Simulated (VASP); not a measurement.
# MnNi3: accuracy against cost in the precision settings and plane-wave cutoff

A convergence test on MnNi3: the precision settings and plane-wave cutoff. The atoms are off their equilibrium sites, so that forces can be compared too. The series runs use r2SCAN. The precision settings tried: PREC = Low; PREC = Medium; PREC = Normal; PREC = Single; PREC = Accurate; LREAL = Auto; ADDGRID = .TRUE.; LASPH = .FALSE.. The plane-wave cutoff tried: ENCUT = 160; ENCUT = 200; ENCUT = 240; ENCUT = 270; ENCUT = 310; ENCUT = 350; ENCUT = 430; ENCUT = 540. The atoms of the start are displaced at random from the sites of a Pm-3m cell.

Main program and level: VASP 6.6.1; r2SCAN, spin-polarised from a ferromagnetic start; plane waves and PAW (Mn_pv, Ni).

## Step 1: The starting structure

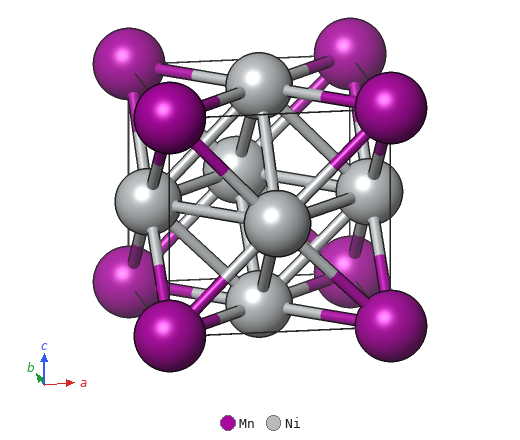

Start, viewed slightly off an axis; manganese purple, nickel light grey. Some periodic images of atoms are drawn too.

Coordinates:

```
Mn Ni
1.0
     3.59300    0.00000    0.00000
     0.00000    3.59300    0.00000
     0.00000    0.00000    3.59300
Mn Ni
1 3
Direct
  0.00249 0.00054 0.00324
  0.99944 0.51137 0.49249
  0.48924 0.00058 0.49619
  0.49879 0.50126 0.00342
```

## Step 2: Precision settings: PREC = Low

PREC sets the FFT grids, and LREAL, ADDGRID and LASPH trade speed for accuracy. r2SCAN adds the kinetic-energy density, costs more than a GGA and is run with LASPH.

The input, INCAR:

```
SYSTEM = MnNi3
PREC = Low
ENCUT = 400
EDIFF = 1E-06
NELM = 100
ISMEAR = -1
SIGMA = 0.05
LREAL = .FALSE.
ALGO = Normal
METAGGA = R2SCAN
LASPH = .TRUE.
NBANDS = 34
ISPIN = 2
MAGMOM = 4 1 1 1
LMAXMIX = 4
LORBIT = 11
LWAVE = .FALSE.
LCHARG = .FALSE.
KPAR = 4
ISIF = 2
```

The input, POSCAR:

```
MnNi3
1.0
    3.5930000000      0.0000000000      0.0000000000
    0.0000000000      3.5930000000      0.0000000000
    0.0000000000      0.0000000000      3.5930000000
Mn Ni
1 3
Direct
    0.0024920000      0.0005430000      0.0032390000
   -0.0005600000      0.5113670000      0.4924890000
    0.4892400000      0.0005800000      0.4961940000
    0.4987870000      0.5012570000      0.0034150000
```

The input, KPOINTS:

```
Automatic mesh
0
Gamma
7 7 7
0 0 0
```

PAW data sets: Mn_pv and Ni (PBE family, release 64).

Started as:

```bash
$ mpirun -np 4 vasp_std
```

Log:

```text
[banner, memory and clock lines left out]
running    4 mpi-ranks, on    1 nodes
 distrk:  each k-point on    1 cores,    4 groups
 distr:  one band on    1 cores,    1 groups

 POSCAR found type information on POSCAR MnNi
 POSCAR found :  2 types and       4 ions
|                                                                             |
|               ----> ADVICE to this user running VASP <----                  |
|                                                                             |
|     You enforced a specific xc type in the INCAR file but a different       |
|     [... a line on the potential file left out ...]
|     I HOPE YOU KNOW WHAT YOU ARE DOING!                                     |
|                                                                             |

 LDA part: xc-table for (None), standard interpolation
 POSCAR, INCAR and KPOINTS ok, starting setup
 FFT: planning ... GRIDC
 FFT: planning ... GRID_SOFT
 FFT: planning ... GRID
 WAVECAR not read
 entering main loop
       N       E                     dE             d eps       ncg     rms          rms(c)
DAV:   1     0.276005383365E+03    0.27601E+03   -0.17966E+04 25208   0.153E+03
DAV:   2    -0.412064323805E+02   -0.31721E+03   -0.29915E+03 23408   0.350E+02
DAV:   3    -0.609978136162E+02   -0.19791E+02   -0.18883E+02 24642   0.110E+02
DAV:   4    -0.613320351124E+02   -0.33422E+00   -0.33384E+00 27140   0.145E+01
DAV:   5    -0.613453915136E+02   -0.13356E-01   -0.13356E-01 31500   0.249E+00    0.220E+01
DAV:   6    -0.537098127531E+02    0.76356E+01   -0.36669E+01 25100   0.920E+01    0.213E+01
DAV:   7    -0.532674281937E+02    0.44238E+00   -0.28918E+01 27332   0.666E+01    0.209E+01
DAV:   8    -0.513219607359E+02    0.19455E+01   -0.36456E+00 29258   0.325E+01    0.505E+00
DAV:   9    -0.514432213871E+02   -0.12126E+00   -0.39790E-01 25928   0.702E+00    0.333E+00
DAV:  10    -0.514762894636E+02   -0.33068E-01   -0.11858E-01 30862   0.807E+00    0.268E+00
DAV:  11    -0.514578721817E+02    0.18417E-01   -0.71298E-02 28852   0.835E+00    0.153E+00
DAV:  12    -0.514608030088E+02   -0.29308E-02   -0.20057E-02 28380   0.304E+00    0.465E-01
DAV:  13    -0.514610886757E+02   -0.28567E-03   -0.49312E-03 28742   0.783E-01    0.219E-01
DAV:  14    -0.514612862643E+02   -0.19759E-03   -0.45327E-04 33232   0.368E-01    0.115E-01
DAV:  15    -0.514613494309E+02   -0.63167E-04   -0.30599E-04 32748   0.470E-01    0.111E-01
DAV:  16    -0.514613041908E+02    0.45240E-04   -0.16826E-04 32896   0.355E-01    0.295E-02
DAV:  17    -0.514613439697E+02   -0.39779E-04   -0.49153E-05 24334   0.708E-02    0.138E-02
DAV:  18    -0.514613401426E+02    0.38271E-05   -0.35527E-06 25492   0.217E-02    0.554E-03
DAV:  19    -0.514613432538E+02   -0.31112E-05   -0.63587E-07 12550   0.719E-03    0.346E-03
DAV:  20    -0.514613462286E+02   -0.29748E-05   -0.23823E-07 12104   0.674E-03    0.177E-03
DAV:  21    -0.514613458307E+02    0.39791E-06   -0.74403E-08 11996   0.333E-03
   1 F= -.51461346E+02 E0= -.51450509E+02  d E =-.216741E-01  mag=     5.5797
```

It took 2.2 min on 4 MPI ranks of Intel Xeon Platinum 8488C (Sapphire Rapids), shared host; peak memory 1.2 GiB.

Lines that name or quote the potential files are left out of all logs, and their timing lines are given in words.

Parts of OUTCAR (step 2):

```text
ion  position               nearest neighbor table
   1  0.002  0.001  0.003-   2 2.49   3 2.49   3 2.53   4 2.53   4 2.53   2 2.54   2 2.54   4 2.55
                             4 2.55   3 2.56   3 2.59   2 2.60
   2  0.999  0.511  0.492-   1 2.49   3 2.49   4 2.51   4 2.51   3 2.54   1 2.54   1 2.54   3 2.54
                             4 2.57   4 2.57   3 2.59   1 2.60
   3  0.489  0.001  0.496-   2 2.49   1 2.49   4 2.52   4 2.52   1 2.53   2 2.54   2 2.54   1 2.56
                             4 2.56   4 2.56   1 2.59   2 2.59
   4  0.499  0.501  0.003-   2 2.51   2 2.51   3 2.52   3 2.52   1 2.53   1 2.53   1 2.55   1 2.55
                             3 2.56   3 2.56   2 2.57   2 2.57

  LATTYP: Found a simple cubic cell.
 ALAT       =     3.5930000000

 Subroutine GETGRP returns: Found  1 space group operations
 (whereof  1 operations were pure point group operations)

The static configuration has the point symmetry C_1 .

 Found    172 irreducible k-points:

   k-points           NKPTS =    172   k-points in BZ     NKDIM =    172   number of bands    NBANDS=     34

   dimension x,y,z NGX =    18 NGY =   18 NGZ =   18
   dimension x,y,z NGXF=    20 NGYF=   20 NGZF=   20

   ENCUT  =  400.0 eV  29.40 Ry    5.42 a.u.   5.86  5.86  5.86*2*pi/ulx,y,z

   NELECT =      43.0000    total number of electrons

 k-points in reciprocal lattice and weights: Automatic mesh
   0.00000000  0.00000000  0.00000000       0.003
   0.14285714  0.00000000  0.00000000       0.006
   0.00000000  0.14285714  0.00000000       0.006
   0.00000000  0.00000000  0.14285714       0.006
   0.28571429  0.00000000  0.00000000       0.006
   0.00000000  0.28571429  0.00000000       0.006
   0.00000000  0.00000000  0.28571429       0.006
   0.42857143  0.00000000  0.00000000       0.006
   0.00000000  0.42857143  0.00000000       0.006
[...]
-0.42857143 -0.42857143  0.42857143       0.006
   0.42857143 -0.42857143  0.42857143       0.006

 average (electrostatic) potential at core
       1 -70.7492       2 -87.7422       3 -87.7389       4 -87.7332

 E-fermi :   8.6760

 spin component 1
 k-point     1 :       0.0000    0.0000    0.0000
  band No.  band energies     occupation
    ...
     20       8.0447      1.00000
     21       8.0472      1.00000
     22       8.3334      0.99894
     23       8.3381      0.99884
     24       8.3437      0.99870
     25      11.2957      0.00000
     26      11.2960      0.00000
     27      11.2978      0.00000
     28      17.8429      0.00000
     29      17.8431      0.00000
    ...

 k-point     2 :       0.1429    0.0000    0.0000
  band No.  band energies     occupation
    ...
     20       7.9330      1.00000
     21       7.9796      1.00000
     22       8.0380      1.00000
     23       8.0418      1.00000
     24       8.3364      0.99888
     25      10.0601      0.00000
     26      12.0222      0.00000
     27      12.0228      0.00000
     28      17.9129      0.00000
     29      18.1816      0.00000
    ...

 k-point     3 :       0.0000    0.1429    0.0000
  band No.  band energies     occupation
    ...
     20       7.9318      1.00000
     21       7.9768      1.00000
     22       8.0398      1.00000
     23       8.0440      1.00000
     24       8.3385      0.99883
     25      10.0587      0.00000
     26      12.0226      0.00000
     27      12.0239      0.00000
     28      17.9132      0.00000
     29      18.1804      0.00000
    ...

 k-point     4 :       0.0000    0.0000    0.1429
  band No.  band energies     occupation
    ...
     20       7.9295      1.00000
     21       7.9784      1.00000
     22       8.0418      1.00000
     23       8.0471      1.00000
     24       8.3439      0.99870
     25      10.0589      0.00000
     26      12.0217      0.00000
     27      12.0230      0.00000
     28      17.9130      0.00000
     29      18.1778      0.00000
    ...

 k-point     5 :       0.2857    0.0000    0.0000
  band No.  band energies     occupation
    ...
     21       7.6595      1.00000
     22       7.8020      1.00000
     23       7.8342      1.00000
     24       8.0726      0.99999
     25       8.3374      0.99886
     26      13.5809      0.00000
     27      13.5820      0.00000
     28      18.1466      0.00000
     29      18.3512      0.00000
     30      19.9404      0.00000
    ...

 k-point     6 :       0.0000    0.2857    0.0000
  band No.  band energies     occupation
    ...
     21       7.6661      1.00000
     22       7.7994      1.00000
     23       7.8329      1.00000
     24       8.0708      0.99999
     25       8.3395      0.99881
     26      13.5821      0.00000
     27      13.5828      0.00000
     28      18.1483      0.00000
     29      18.3507      0.00000
     30      19.9397      0.00000
    ...

  Total       -1.1614688     -1.1611687     -1.1664794      0.0355291      0.0034982     -0.0013558
  in kB      -40.1186640    -40.1082999    -40.2917376      1.2272203      0.1208324     -0.0468314
  external PRESSURE =     -40.1729005 kB  Pullay stress =       0.0000000 kB

  energy-cutoff  :      400.00
  volume of cell :       46.38
      direct lattice vectors                 reciprocal lattice vectors
     3.593000000  0.000000000  0.000000000     0.278318954  0.000000000  0.000000000
     0.000000000  3.593000000  0.000000000     0.000000000  0.278318954  0.000000000
     0.000000000  0.000000000  3.593000000     0.000000000  0.000000000  0.278318954

 POSITION                                       TOTAL-FORCE (eV/Angst)
 -----------------------------------------------------------------------------------
      0.00895      0.00195      0.01164        -0.301155      0.139814     -0.337637
      3.59099      1.83734      1.76951        -0.130336     -0.311378      0.310968
      1.75784      0.00208      1.78283         0.369888      0.167851      0.203655
      1.79214      1.80102      0.01227         0.061603      0.003714     -0.176985
 -----------------------------------------------------------------------------------
    total drift:                               -0.082953     -0.019048     -0.117741

  FREE ENERGIE OF THE ION-ELECTRON SYSTEM (eV)
  ---------------------------------------------------
  free  energy   TOTEN  =       -51.4613458307 eV

  energy  without entropy=      -51.4396717546  energy(sigma->0) =      -51.45050879

 total charge
# of ion       s       p       d       tot
------------------------------------------
    1        0.380   6.286   4.978  11.643
    2        0.514   0.507   8.311   9.333
    3        0.514   0.507   8.311   9.333
    4        0.514   0.507   8.311   9.332
--------------------------------------------------
tot          1.922   7.807  29.912  39.641

 magnetization (x)
# of ion       s       p       d       tot
------------------------------------------
    1        0.014   0.008   3.638   3.660
    2       -0.031  -0.069   0.770   0.670
    3       -0.031  -0.069   0.768   0.668
    4       -0.031  -0.069   0.764   0.665
--------------------------------------------------
tot         -0.079  -0.199   5.941   5.663

[... 6 further parts left out ...]
```

The magnetic state follows from one typed start and may not be the lowest. The k-mesh is coarse for a metal. SCAN-type functionals tend to overstate the moments of itinerant magnets. The PAW data sets were made with PBE, which is usual practice but a small mismatch for other functionals.

This step gave:

```
SCF cycles                                        : 21
electrons                                         : 43
bands                                             : 34
irreducible k-points                              : 172
symmetry operations                               : 1
free energy (TOTEN)                               : -51.4613 eV
energy at zero smearing                           : -51.4505 eV
Fermi energy                                      : 8.676 eV
pressure                                          : -4.017 GPa
moment of the cell, from the last line of the log : 5.580 μB
metallic                                          : yes
```

Spin moment in the PAW sphere by atom:

| atom | spin moment in the PAW sphere (μB) |
| --- | --- |
| Mn1 | 3.66 |
| Ni2 | 0.67 |
| Ni3 | 0.67 |
| Ni4 | 0.67 |

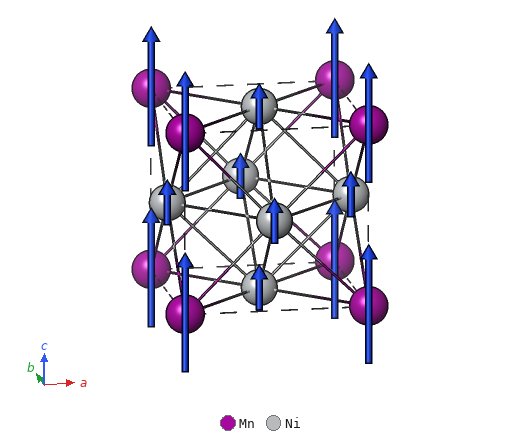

Spin moment in the PAW sphere as arrows, the longest 3.66 μB. Up and down stand for the sign. Arrows give size and sign along the axis of quantisation, drawn up and down the page. Each arrow also spans its atom, so small moments look longer than they are. Some periodic images of atoms are drawn too.

The series starts at -12.8626 eV an atom and -4.02 GPa, after 21 cycles in 2.2 min.

## Step 3: Precision settings: PREC = Medium

Edit INCAR of step 2 so:

```diff
@@ -1,3 +1,3 @@
 SYSTEM = MnNi3
-PREC = Low
+PREC = Medium
 ENCUT = 400
```

POSCAR is that of step 2.

KPOINTS is that of step 2.

Started as:

```bash
$ mpirun -np 4 vasp_std
```

Log:

```text
[banner, memory and clock lines left out]
running    4 mpi-ranks, on    1 nodes
[...]
[... a notice as in an earlier step ...]

 LDA part: xc-table for (None), standard interpolation
 POSCAR, INCAR and KPOINTS ok, starting setup
[...]
entering main loop
       N       E                     dE             d eps       ncg     rms          rms(c)
DAV:   1     0.276029122033E+03    0.27603E+03   -0.17967E+04 25208   0.153E+03
DAV:   2    -0.411868240858E+02   -0.31722E+03   -0.29915E+03 23408   0.350E+02
DAV:   3    -0.609789621247E+02   -0.19792E+02   -0.18884E+02 24640   0.110E+02
DAV:   4    -0.613132282827E+02   -0.33427E+00   -0.33389E+00 27150   0.145E+01
[...]
DAV:  19    -0.514197080148E+02   -0.34262E-05   -0.67525E-07 12286   0.896E-03    0.350E-03
DAV:  20    -0.514197110955E+02   -0.30808E-05   -0.38487E-07 12230   0.850E-03    0.155E-03
DAV:  21    -0.514197110714E+02    0.24100E-07   -0.12180E-07 11970   0.327E-03
   1 F= -.51419711E+02 E0= -.51408994E+02  d E =-.214339E-01  mag=     5.5923
```

Run time: 2.2 min. Hardware: 4 MPI ranks; peak memory 1.3 GiB.

Parts of OUTCAR (step 3):

```text
  Total       -1.7254060     -1.7066910     -1.6617818      0.0402404     -0.0384606      0.0160727
  in kB      -59.5978013    -58.9513585    -57.4001359      1.3899554     -1.3284800      0.5551729
  external PRESSURE =     -58.6497652 kB  Pullay stress =       0.0000000 kB

 POSITION                                       TOTAL-FORCE (eV/Angst)
 -----------------------------------------------------------------------------------
      0.00895      0.00195      0.01164        -0.308297      0.189682     -0.318489
      3.59099      1.83734      1.76951        -0.151465     -0.367757      0.350626
      1.75784      0.00208      1.78283         0.418773      0.167508      0.215898
      1.79214      1.80102      0.01227         0.040989      0.010568     -0.248036
 -----------------------------------------------------------------------------------
    total drift:                                0.058646     -0.085796     -0.014099

  FREE ENERGIE OF THE ION-ELECTRON SYSTEM (eV)
  ---------------------------------------------------
  free  energy   TOTEN  =       -51.4197110714 eV

  energy  without entropy=      -51.3982771854  energy(sigma->0) =      -51.40899413

 magnetization (x)
# of ion       s       p       d       tot
------------------------------------------
    1        0.014   0.008   3.640   3.663
    2       -0.031  -0.070   0.773   0.672
    3       -0.031  -0.070   0.773   0.672
    4       -0.031  -0.070   0.772   0.671
--------------------------------------------------
tot         -0.078  -0.202   5.959   5.678

[... 2 parts as in an earlier step ...]

[... 1 further part left out ...]
[key lines of the parts left out:]
E-fermi :   8.6797
```

Against the first of the series the energy moves by +10.38 meV an atom and the pressure by -1.85 GPa, after 21 cycles in 2.2 min.

## Step 4: Precision settings: PREC = Normal

Edit INCAR of step 3 so:

```diff
@@ -1,3 +1,3 @@
 SYSTEM = MnNi3
-PREC = Medium
+PREC = Normal
 ENCUT = 400
```

POSCAR is that of step 3.

KPOINTS is that of step 3.

Started as:

```bash
$ mpirun -np 4 vasp_std
```

Log:

```text
[... set-up lines as in an earlier step ...]
 entering main loop
       N       E                     dE             d eps       ncg     rms          rms(c)
DAV:   1     0.276034603189E+03    0.27603E+03   -0.17967E+04 25208   0.153E+03
DAV:   2    -0.411814211136E+02   -0.31722E+03   -0.29915E+03 23408   0.350E+02
DAV:   3    -0.609735449297E+02   -0.19792E+02   -0.18884E+02 24640   0.110E+02
DAV:   4    -0.613078109117E+02   -0.33427E+00   -0.33389E+00 27152   0.145E+01
[...]
DAV:  19    -0.514138892557E+02   -0.42479E-05   -0.81399E-07 12298   0.972E-03    0.363E-03
DAV:  20    -0.514138921834E+02   -0.29278E-05   -0.39578E-07 12108   0.856E-03    0.152E-03
DAV:  21    -0.514138923196E+02   -0.13619E-06   -0.11453E-07 11984   0.331E-03
   1 F= -.51413892E+02 E0= -.51403146E+02  d E =-.214932E-01  mag=     5.5908
```

The job ended after 2.1 min (4 MPI ranks; peak memory 1.3 GiB).

From OUTCAR (step 4):

```text
  Total       -1.8436938     -1.8469374     -1.8581540      0.0294584     -0.0390207      0.0166357
  in kB      -63.6836189    -63.7956545    -64.1830912      1.0175332     -1.3478274      0.5746175
  external PRESSURE =     -63.8874549 kB  Pullay stress =       0.0000000 kB

 POSITION                                       TOTAL-FORCE (eV/Angst)
 -----------------------------------------------------------------------------------
      0.00895      0.00195      0.01164        -0.244298      0.197708     -0.258180
      3.59099      1.83734      1.76951        -0.150387     -0.344481      0.327175
      1.75784      0.00208      1.78283         0.356613      0.146387      0.197848
      1.79214      1.80102      0.01227         0.038072      0.000385     -0.266843
 -----------------------------------------------------------------------------------
    total drift:                                0.041854      0.005632      0.089712

  FREE ENERGIE OF THE ION-ELECTRON SYSTEM (eV)
  ---------------------------------------------------
  free  energy   TOTEN  =       -51.4138923196 eV

  energy  without entropy=      -51.3923991562  energy(sigma->0) =      -51.40314574

 magnetization (x)
# of ion       s       p       d       tot
------------------------------------------
    1        0.014   0.008   3.641   3.663
    2       -0.031  -0.070   0.773   0.672
    3       -0.031  -0.070   0.773   0.672
    4       -0.031  -0.070   0.771   0.670
--------------------------------------------------
tot         -0.078  -0.202   5.958   5.678

[... 2 parts as in an earlier step ...]

[... 1 further part left out ...]
[key lines of the parts left out:]
E-fermi :   8.6795
```

Against the first of the series the energy moves by +11.84 meV an atom and the pressure by -2.37 GPa, after 21 cycles in 2.1 min.

(Continued in part 2 of 4.)

[Lines on the potential files, build, host, timing and source positions are cut from VASP's logs without a mark.]

[Logs are printed without paths, hosts, clocks, repeated set-up lines and the standing remarks that a program may print on its own settings, such as how far it seeks lower states.]

[Hosts, paths, dates, database ids (printed as entryN), source tags and the programs' standing remarks are cut or masked in the printed files.]

[A measured line is paired with the nearest computed mode of its activity, which favours agreement.]

[In band tables of VASP the shares of atoms and orbitals are scaled to a sum of 1 inside the atoms' spheres.]
